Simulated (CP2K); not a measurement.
# One shape, several levels: CH6FNSi (SMILES NC(F)[SiH3])

Aim: a comparison of 4 runs (AM1, PM3, GFN2-xTB, GFN1-xTB) of CH6FNSi. 

The calculation is run with CP2K 2026.2.

3 further runs of the same task are left out: 1 that didn't finish, 2 set aside as unsound or not needed.

## Step 1: Starting point

CH6FNSi: 10 atoms, total charge 0, spin state singlet. As SMILES, `NC(F)[SiH3]`. The N1–C2 distance was set to 2.526 Å, away from the relaxed value. At this shape a bond of the SMILES string is far longer than usual.

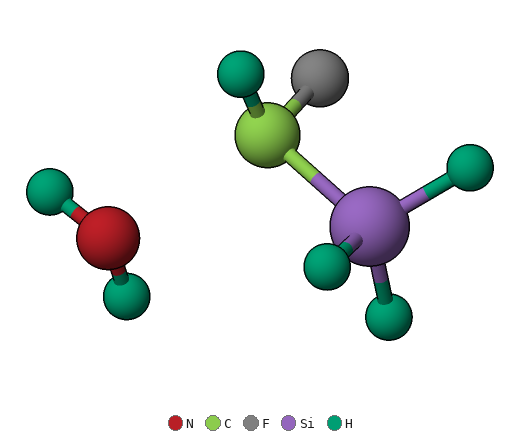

The structure, seen from a chosen angle (nitrogen red, carbon green, fluorine grey, silicon purple, hydrogen teal).

## Step 2: A single-point energy at AM1 (run 1)

Input file gas.inp:

```
&GLOBAL
  PROJECT gas
  RUN_TYPE ENERGY
  PRINT_LEVEL MEDIUM
&END
&FORCE_EVAL
  METHOD QS
  &DFT
    &QS
      METHOD AM1
      EPS_DEFAULT 1.0E-10
      &SE
        &COULOMB
          CUTOFF [angstrom] 50
          RC_RANGE [angstrom] 0
        &END
        &EXCHANGE
          CUTOFF [angstrom] 50
          RC_RANGE [angstrom] 0
        &END
      &END
    &END
    ! cluster boundary conditions
    &POISSON
      PERIODIC NONE
      POISSON_SOLVER ANALYTIC
    &END
    ! SCF settings
    &SCF
      SCF_GUESS ATOMIC
      EPS_SCF 1.0E-06
      MAX_SCF 40
      &OT
        MINIMIZER CG
        PRECONDITIONER FULL_SINGLE_INVERSE
      &END
      &OUTER_SCF
        EPS_SCF 1.0E-06
        MAX_SCF 8
      &END
    &END
    &PRINT
      &MOMENTS
        PERIODIC F
        REFERENCE COM
        MAX_MOMENT 1
      &END
      &MO_CUBES
        NLUMO 5
        NHOMO -1
        WRITE_CUBE F
      &END
      &HIRSHFELD OFF
      &END
    &END
  &END
  &SUBSYS
    ! vacuum box
    &CELL
      ABC 11.6 12.3 11.7
      PERIODIC NONE
    &END
    &COORD
      UNIT bohr
      N     -3.1012636     3.0393372    -2.0001069
      C      0.8607702     0.9042340    -0.4068580
      F      2.4751633     0.0740773    -2.3929602
      Si     0.0822031    -1.9656931     1.6227078
      H     -4.2451148     1.8790454    -2.9952367
      H     -2.7692387     4.6405022    -2.9884337
      H      1.9859132     2.2793877     0.6527114
      H     -1.7806889    -3.5377563     0.2222318
      H     -1.0414281    -1.1126707     4.0485492
      H      2.4078890    -3.4504509     2.1185720
    &END
    &TOPOLOGY
      &CENTER_COORDINATES
      &END
    &END
  &END
&END
```

The run is started by

```sh
OMP_NUM_THREADS=1 cp2k.psmp -i gas.inp -o gas.out
```

The log of the run:

```text
CP2K| version string:                                       CP2K version 2026.2
[...]
 GLOBAL| Method name                                                        CP2K
[...]
 GLOBAL| Run type                                                         ENERGY
[...]
                             - Atoms:                                         10
[...]
                             - Spherical basis functions:                     22
[...]
 Number of electrons:                                                         26
[...]
     1 OT CG       0.80E-01    0.0     0.28887953       -32.2972029637 -3.23E+01
[...]
    13 OT CG       0.20E+00    0.0     0.00000095       -36.0566411430 -5.62E-11
  *** SCF run converged in    13 steps ***
  Core-core repulsion energy [eV]:                           1499.37772236664250
  Core Hamiltonian energy [eV]:                             -1570.42896441503399
  Two-electron integral energy [eV]:                        -1820.19972134179920
  Electronic energy [eV]:                                   -2480.52882508593393
  Total energy [eV]:                                         -981.15110271929120
  Atomic reference energy [eV]:                               984.28057960787771
  Heat of formation [kcal/mol]:                                72.16745719588758
[...]
 SE_DIPOLE| Moment [Debye]         -0.30651701       0.58124192      -0.32855073
 SE_DIPOLE| Derivative [a.u.]       0.00000000       0.00000000       0.00000000
 *** WARNING in qs_scf_post_se.F:140 :: Printing of MO cube files not ***
 *** implemented for Semi-Empirical method.                           ***
 ENERGY| Total FORCE_EVAL ( QS ) energy [hartree]            -36.056641142963890
[...]
```

Wall time 1.7 s (1 thread of Intel Xeon at 2.70GHz, shared host); peak memory 0.19 GiB.

## Step 3: A single-point energy at PM3 (run 2)

Input file run.inp:

```
&GLOBAL
  PROJECT run
  RUN_TYPE ENERGY
  PRINT_LEVEL MEDIUM
&END GLOBAL
&FORCE_EVAL
  METHOD QS
  &DFT
    CHARGE 0
    MULTIPLICITY 1
    &QS
      METHOD PM3
      EPS_DEFAULT 1.0E-10
      &SE
        &COULOMB
          CUTOFF [angstrom] 50
          RC_RANGE [angstrom] 0
        &END COULOMB
        &EXCHANGE
          CUTOFF [angstrom] 50
          RC_RANGE [angstrom] 0
        &END EXCHANGE
      &END SE
    &END QS
    &POISSON
      PERIODIC NONE
      POISSON_SOLVER ANALYTIC
    &END POISSON
    &SCF
      SCF_GUESS ATOMIC
      EPS_SCF 1.0E-06
      MAX_SCF 30
      &OT ON
        MINIMIZER CG
        PRECONDITIONER FULL_ALL
      &END OT
      &OUTER_SCF
        EPS_SCF 1.0E-06
        MAX_SCF 5
      &END OUTER_SCF
    &END SCF
    &PRINT
      &MOMENTS
        PERIODIC F
        REFERENCE COM
        MAX_MOMENT 1
      &END MOMENTS
      &MO_CUBES
        NLUMO 1
        NHOMO -1
        WRITE_CUBE F
      &END MO_CUBES
      &HIRSHFELD OFF
      &END HIRSHFELD
    &END PRINT
  &END DFT
  &SUBSYS
    &CELL
      ABC [angstrom] 13.6 14.3 13.7
      PERIODIC NONE
    &END CELL
    &COORD
      N     -1.641118     1.608348    -1.058411
      C      0.455500     0.478500    -0.215300
      F      1.309800     0.039200    -1.266300
      Si     0.043500    -1.040200     0.858700
      H     -2.246418     0.994348    -1.585011
      H     -1.465418     2.455648    -1.581411
      H      1.050900     1.206200     0.345400
      H     -0.942300    -1.872100     0.117600
      H     -0.551100    -0.588800     2.142400
      H      1.274200    -1.825900     1.121100
    &END COORD
    &TOPOLOGY
      &CENTER_COORDINATES
      &END CENTER_COORDINATES
    &END TOPOLOGY
  &END SUBSYS
&END FORCE_EVAL
```

The run is started by

```sh
OMP_NUM_THREADS=1 cp2k.psmp -i run.inp > run.out 2>&1
```

The log of the run:

```text
CP2K| version string:                                       CP2K version 2026.2
[...]
 GLOBAL| Method name                                                        CP2K
[...]
 GLOBAL| Run type                                                         ENERGY
[...]
                             - Atoms:                                         10
[...]
                             - Spherical basis functions:                     22
[...]
 Number of electrons:                                                         26
[...]
     1 OT CG       0.15E+00    0.0     0.30247200       -28.8894163190 -2.89E+01
[...]
     6 OT CG       0.41E+00    0.0     0.00000035       -32.3545398245 -1.24E-10
  *** SCF run converged in     6 steps ***
  Core-core repulsion energy [eV]:                           1401.62533001644488
  Core Hamiltonian energy [eV]:                             -1416.75294618345174
  Two-electron integral energy [eV]:                        -1730.56837300100324
  Electronic energy [eV]:                                   -2282.03713268395313
  Total energy [eV]:                                         -880.41180266750848
  Atomic reference energy [eV]:                               883.97515710787764
  Heat of formation [kcal/mol]:                                82.17291202468496
[...]
 SE_DIPOLE| Moment [Debye]          0.12695430       0.12838234      -0.07466050
 SE_DIPOLE| Derivative [a.u.]       0.00000000       0.00000000       0.00000000
 *** WARNING in qs_scf_post_se.F:140 :: Printing of MO cube files not ***
 *** implemented for Semi-Empirical method.                           ***
 ENERGY| Total FORCE_EVAL ( QS ) energy [hartree]            -32.354539824529454
[...]
```

Run time: 1.4 s. Hardware: 1 thread of Intel Xeon at 2.70GHz, shared host; peak memory 0.19 GiB.

Run 3 isn't shown in full; the table further down has it.

## Step 4: A single-point energy at GFN1-xTB (run 4)

Input file mol.inp:

```
&FORCE_EVAL
   METHOD QS
   &DFT
      &QS
         METHOD XTB
         EPS_DEFAULT 1.0E-10
         &XTB
            GFN_TYPE 1
            CHECK_ATOMIC_CHARGES F
         &END XTB
      &END QS
      &POISSON
         PERIODIC NONE
         POISSON_SOLVER ANALYTIC
      &END POISSON
      &SCF
         SCF_GUESS ATOMIC
         EPS_SCF 1.0E-07
         MAX_SCF 30
         &OT
            MINIMIZER DIIS
            PRECONDITIONER FULL_ALL
         &END OT
         &OUTER_SCF
            EPS_SCF 1.0E-07
            MAX_SCF 8
         &END OUTER_SCF
      &END SCF
      &PRINT
         &MOMENTS
            PERIODIC F
            REFERENCE COM
            MAX_MOMENT 1
         &END MOMENTS
         &MO_CUBES
            NLUMO 3
            NHOMO -1
            WRITE_CUBE F
         &END MO_CUBES
         &HIRSHFELD OFF
         &END HIRSHFELD
      &END PRINT
   &END DFT
   &SUBSYS
      &CELL
         ABC 19.6 20.3 19.7
         PERIODIC NONE
      &END CELL
      &COORD
         SCALED T
         N    0.44016281   0.56485586   0.43212662
         C    0.54713311   0.50919833   0.47492414
         F    0.59071985   0.48755793   0.42157388
         Si   0.52611270   0.43438552   0.52944190
         H    0.40928015   0.53460956   0.40539566
         H    0.44912709   0.60659478   0.40557840
         H    0.57751066   0.54504562   0.50338607
         H    0.47581679   0.39340522   0.49182261
         H    0.49577597   0.45662197   0.59460434
         H    0.58890352   0.39568108   0.54276170
      &END COORD
   &END SUBSYS
&END FORCE_EVAL
&GLOBAL
   PROJECT mol
   RUN_TYPE ENERGY
   PRINT_LEVEL MEDIUM
&END GLOBAL
```

The run is started by

```sh
OMP_NUM_THREADS=1 cp2k.psmp -i mol.inp -o mol.out
```

The log of the run:

```text
CP2K| version string:                                       CP2K version 2026.2
[...]
 GLOBAL| Method name                                                        CP2K
[...]
 GLOBAL| Run type                                                         ENERGY
[...]
                             - Atoms:                                         10
[...]
                             - Spherical basis functions:                     33
[...]
 Number of electrons:                                                         26
[...]
     1 OT DIIS     0.15E+00    0.0     0.15015073       -15.0640817124 -1.51E+01
[...]
     3 OT DIIS     0.15E+00    0.0     0.00000006       -15.3972840241 -1.23E-12
  *** SCF run converged in     3 steps ***
[...]
 TB_DIPOLE| Moment [Debye]         -0.52590454       0.10323145       0.86391542
 TB_DIPOLE| Derivative [a.u.]       0.00000000       0.00000000       0.00000000
[...]
 ENERGY| Total FORCE_EVAL ( QS ) energy [hartree]            -15.397284024117047
[...]
```

Run time: 2 s. Hardware: 1 thread of Intel Xeon at 2.70GHz, shared host; peak memory 0.2 GiB.

## Step 5: Overview of the runs

| run | level | iteration cap | cell | energy (Eh) | dipole moment (D) | wall time |
| --- | --- | --- | --- | --- | --- | --- |
| 1 | AM1 | 40 | (11.6, 12.3, 11.7) | -36.056641 | 0.73 | 1.7 s |
| 2 | PM3 | 30 | (13.6, 14.3, 13.7) | -32.354540 | 0.20 | 1.4 s |
| 3 | GFN2-xTB | 150 | (13.6, 14.3, 13.7) | -14.398571 | 2.44 | 1.1 s |
| 4 | GFN1-xTB | 30 | (19.6, 20.3, 19.7) | -15.397284 | 1.02 | 2 s |

## Step 6: Summary of results

```
                                        quantity         value
                             run 4: total energy  -15.39728 Eh
run 4: dipole moment (from atomic charges alone)        1.02 D
                              run 4: HOMO energy     -11.09 eV
                        run 4: dispersion energy  -6.95 kJ/mol
```

In words: The dipole moment (its size) runs from 0.20 D (PM3) to 2.44 D (GFN2-xTB). Some of these are taken from atomic charges alone. In runs 1, 2, 3, 4 a closed-shell determinant meets a far-stretched bond, which it describes badly. Force-field and semi-empirical energies have zeros of their own, so their totals don't compare. All runs together took 6.3 s, the longest 2 s.
